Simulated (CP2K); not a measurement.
# O 1s spectrum of trifluoroacetic acid

Trifluoroacetic acid (C₂HF₃O₂) as a free molecule: its O 1s excitations, computed by linear-response time-dependent DFT in CP2K (PBE with 45 % exact exchange, aug-cc-pVDZ basis) at a relaxed geometry; the core level is corrected by the GW2X method. Each line is drawn as a Gaussian of 0.5 eV full width. Dashed lines mark the ionisation thresholds.

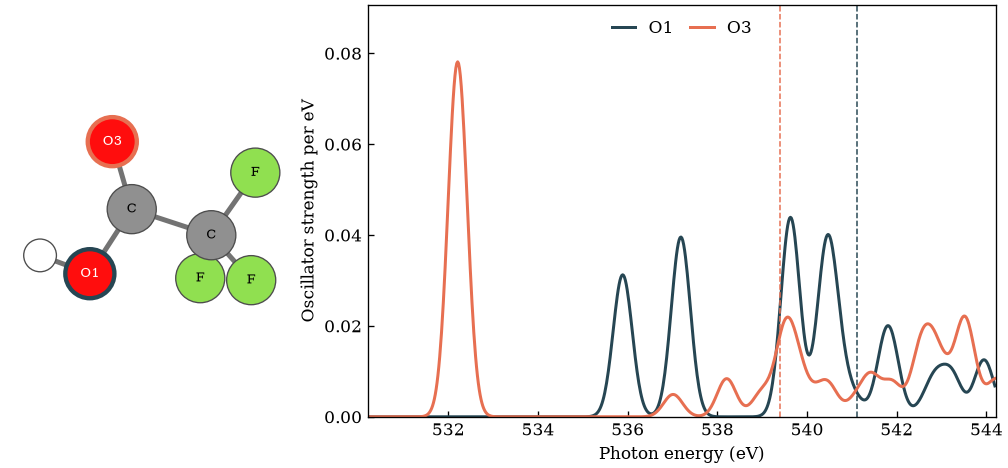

**Which O atom has its first maximum at the lowest photon energy?** O3 (bonded to C), at 532.2 eV.

**How far apart are the first maxima of O3 and O1?** 3.7 eV.

The level of O1 is the deepest: its ionisation energy, 541.1 eV, exceeds that of O3 by 1.7 eV. Measured lines are widened by vibrations, which aren't included, and lines and thresholds may lie up to about 3 eV away. Lines above the threshold stand for a continuum and depend on the basis set.

The run (CP2K, core-level spectrum, PBEh(45%), all-electron, C2HF3O2, 8 atoms, basis aug-cc-pVDZ) took 17 s on 4 threads of Arm Neoverse V1, shared host.
